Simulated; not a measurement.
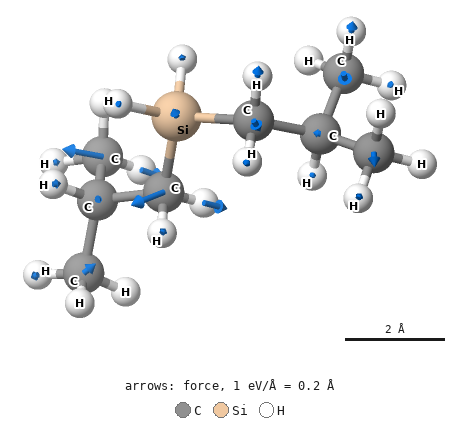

Starting geometry of C$_{8}$H$_{20}$Si (coarse preliminary run) with the computed forces as blue arrows. Style: ball-and-stick. Shown at a tilt.

The start comes from a force field.

Level of theory: RKS PBE-D4/def2-SVP. Set-up: force threshold 0.03 eV/Å; at most 200 steps.

**What follows when this structure is relaxed?**

It isn't relaxed: the largest force vector, on a C atom, is 4.73 eV/Å. The final displacements have little in common with the starting forces (cosine between the two patterns 0.07). The atom that moves furthest after the best rigid fit is an H atom (0.66 Å). By element the largest moves are H 0.66 Å, C 0.47 Å, Si 0.08 Å. Among the contacts that change: C–H 1.030 → 1.112 Å, C–Si 1.841 → 1.902 Å, C–H 1.074 → 1.114 Å, H–Si 1.543 → 1.511 Å. Among the angles between lasting bonds that change: C–C–H 104.0° → 109.6°, C–C–H 105.9° → 111.2°, C–C–C 107.2° → 111.9°. The energy falls by 14.6 kcal/mol in 12 geometry steps. Largest force component: 4.2 eV/Å at the start, 0.011 eV/Å at the end. The forces were under the threshold at step 4 (counted from 0), but the run went on from there.

Run time: the run behind this (29 atoms in its input) took 17 s on one NVIDIA H100 GPU, with 4 threads (processor not recorded). The command was `dft run in.yaml --threads 4 --pin off --events-out ev --progress --plain --max-ram 41984MiB --backend cuda --devices 0, --max-vram 37GiB`. The GPU was shared with other jobs. The program was a development build.
